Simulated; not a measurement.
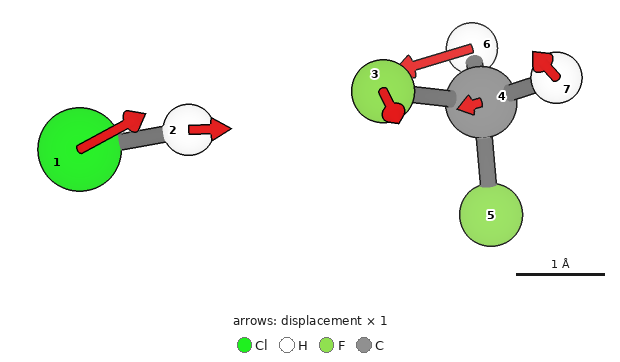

This is a relaxation of CH3ClF2 (coarse preliminary run). The starting structure is drawn; red arrows show the displacements, at their true length. The two geometries are superimposed by the best rigid fit.

Style: ball-and-stick. Shown at a tilt.

Theory: RKS PBE-D4/def2-SVP.

The input:
```yaml
crystal:
  periodic: [false, false, false]
  atoms:
    - {symbol: Cl, position_ang: [-0.103400, -0.054300, -3.462900]}
    - {symbol: H, position_ang: [0.115500, 0.246000, -2.240300]}
    - {symbol: F, position_ang: [0.430000, 0.416300, -0.001200]}
    - {symbol: C, position_ang: [0.039900, -0.064500, 1.197600]}
    - {symbol: F, position_ang: [-1.298900, -0.005700, 1.249900]}
    - {symbol: H, position_ang: [0.355000, -1.111700, 1.273400]}
    - {symbol: H, position_ang: [0.461900, 0.573900, 1.983600]}
basis:
  gaussian: {orbitals: def2-SVP}
hamiltonian: {xc: pbe, dispersion: d4}
relax: {f_tol: 0.03, max_steps: 250}
```

Run as
```bash
dft run in.yaml --threads 4 --pin off --events-out ev --progress --plain --max-ram 9574MiB
```

**What did the optimiser do to the structure, and how much energy did it gain?**

After 15 accepted moves (16 points after the start) the energy has fallen by 0.134 eV. The largest force component goes from 0.87 to 0.016 eV/Å. The line search rejected the trial step at point 3 of the run, counted from 0. The atom that moves furthest after the best rigid fit is Cl1 (1.06 Å). Largest moves by element: Cl 1.06 Å, H 0.99 Å, F 0.69 Å, C 0.31 Å. Among the contacts that change: F3–C4 1.349 → 1.382 Å, Cl1–H2 1.278 → 1.304 Å, C4–H6 1.096 → 1.113 Å, C4–F5 1.341 → 1.351 Å. The run took 9 s on 4 threads of Arm Neoverse V2, on a shared host.

Limits of the set-up: the start holds two separate molecules, 2.3 Å apart at their closest, whose relative position is a soft coordinate.
